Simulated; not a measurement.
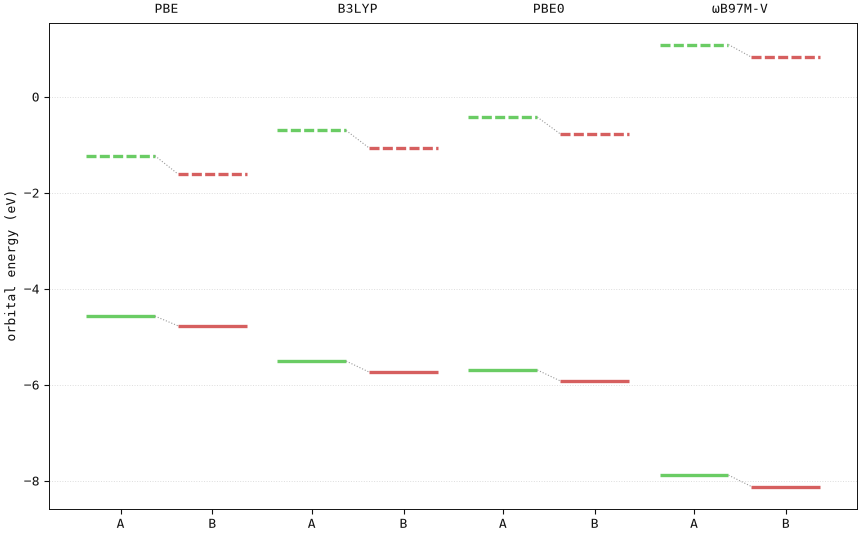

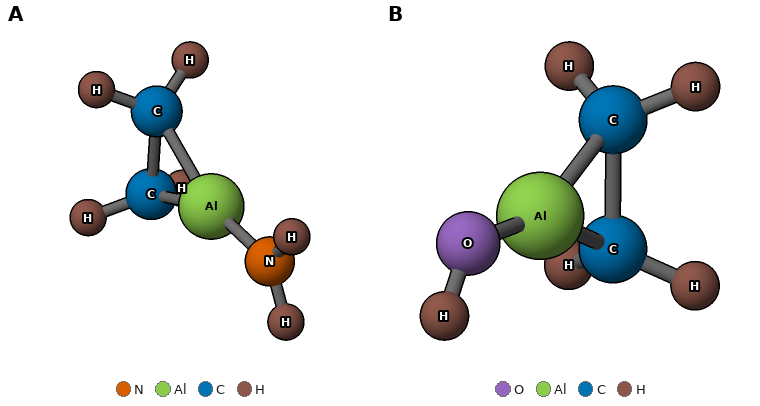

One change: A, C₂H₆AlN (SMILES [NH2][Al]1[CH2][CH2]1), becomes B, C₂H₅AlO (SMILES [OH][Al]1[CH2][CH2]1). NH₂ on Al is replaced by OH. HOMO (solid) and LUMO (dashed) computed in def2-TZVPP at PBE0-D4/def2-TZVP geometries, both minima by their frequencies, gas phase. Empty levels above zero depend strongly on the basis.

### What does the change do to HOMO and LUMO?

PBE: the HOMO falls by 0.20 eV, the LUMO falls by 0.38 eV, and the separation goes from 3.34 to 3.16 eV. B3LYP: the HOMO falls by 0.23 eV, the LUMO falls by 0.36 eV, and the separation goes from 4.80 to 4.67 eV. PBE0: the HOMO falls by 0.23 eV, the LUMO falls by 0.35 eV, and the separation goes from 5.27 to 5.15 eV. ωB97M-V: the HOMO falls by 0.24 eV, the LUMO falls by 0.26 eV, and the separation goes from 8.97 to 8.95 eV.

### Do the functionals agree on the effect?

They agree on the direction for both levels; the HOMO shift lies between −0.24 and −0.20 eV and the LUMO shift between −0.38 and −0.26 eV, while the separations themselves differ by up to 5.8 eV between functionals.
